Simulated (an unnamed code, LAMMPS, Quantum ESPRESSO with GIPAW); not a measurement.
# Si3Al4Sr2K4O16: 27Al MQMAS, from peak positions to sites

The model is an aluminosilicate glass of 29 atoms, Si3Al4Sr2K4O16, relaxed by DFT; shifts by GIPAW (PBE, against aqueous Al3+), field gradients by PAW. The triple-quantum MAS spectrum is simulated at 11.7 T (129.9 MHz, spin 5/2), sheared, with both axes in ppm so that δ_F1 = δ_iso − (10/17) δ_QIS and the centre of gravity δ_F2 = δ_iso + δ_QIS.

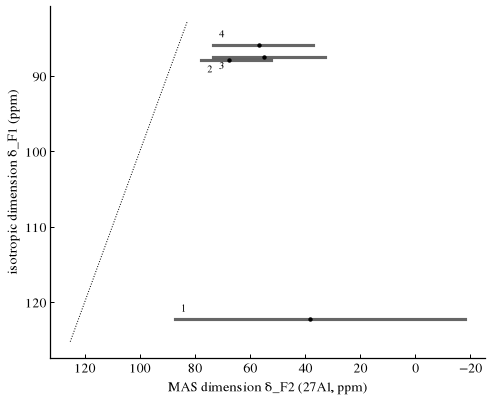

Each bar is the ridge of one atom, or of like atoms, drawn over its width; the dot is its centre of gravity, and the dotted line is δ_F1 = δ_F2.

```tsv
ridge	atoms	δ_F1 (ppm)	δ_F2 (ppm)
1	1	122.25	38.19
2	1	87.85	67.54
3	1	87.42	55.08
4	1	85.85	56.58
```

Q: What are the isotropic shift and the quadrupolar product behind each ridge?

δ_iso = (17 δ_F1 + 10 δ_F2) / 27 and δ_QIS = (17/27)(δ_F2 − δ_F1) = −6000 (P_Q/ν0)² ppm, with P_Q = |C_Q| (1 + η²/3)^½.

```tsv
ridge	δ_iso (ppm)	P_Q (MHz)	surroundings in the model	mean bond (Å)	bridge angle (°)
1	91.1	12.20	Al[4]	1.794	124
2	80.3	6.00	Al[4]	1.781	128
3	75.4	7.57	Al[4]	1.766	133
4	75.0	7.20	Al[4]	1.801	124
```

The last columns come from the model and can't be read from the spectrum alone. Sites with P_Q over about 8 MHz are hard to excite and would be weak in a measured spectrum. The shares of structural units belong to this one small cell, cooled at 20 K/ps, and are not those of a real glass; strain and the lack of motion tend to raise C_Q of tetrahedral and modifier sites. Non-bridging oxygen on aluminium is rare in real glasses unless modifiers are in large excess, and a fast quench makes more of it. In tests on four oxide crystals this set-up gave field gradients 4 to 9 % above those of a second PAW code at oxygen, and 6 % below at Al in corundum. The response used a single k-point, (¼, ¼, ¼). In tests on three oxide cells of about 25 atoms that left errors of 1 to 3.5 ppm on Si and Al, under 1 ppm on B, Li and H and 5 to 12 ppm on O (r.m.s., against a shifted 2×2×2 mesh); other nuclei were not tested. Spans missed by up to 10 ppm on Si and Al and by tens of ppm on O, so none are given for anions. The reference line of 27Al has a scatter of 4.1 ppm.

Measured cost of this study's runs, whether or not they are used above (PBE, K4Sr2Al4Si3O16, 29 atoms), on shared hosts:

| program | run | k-mesh | cutoff | hardware | wall time |
| --- | --- | --- | --- | --- | --- |
| unnamed code | SCF and fields at the nuclei | 2×2×2 | 420 eV | 2 threads of Intel Xeon at 2.30GHz | 16 s |

Each time is that of one step. Some steps read the files of earlier runs, which need not all be listed here.

[Logs are printed without paths, hosts, clocks, repeated set-up lines and the standing remarks that a program may print on its own settings, such as how far it seeks lower states.]

[Hosts, paths, dates, database ids (printed as entryN), source tags and the programs' standing remarks are cut or masked in the printed files.]

[Where a shifted k mesh is named, it is that of the shielding runs; field gradients and relaxations by the unnamed code can have run on the unshifted mesh.]

[This study's Quantum ESPRESSO runs used a patched development version (8.0dev).]
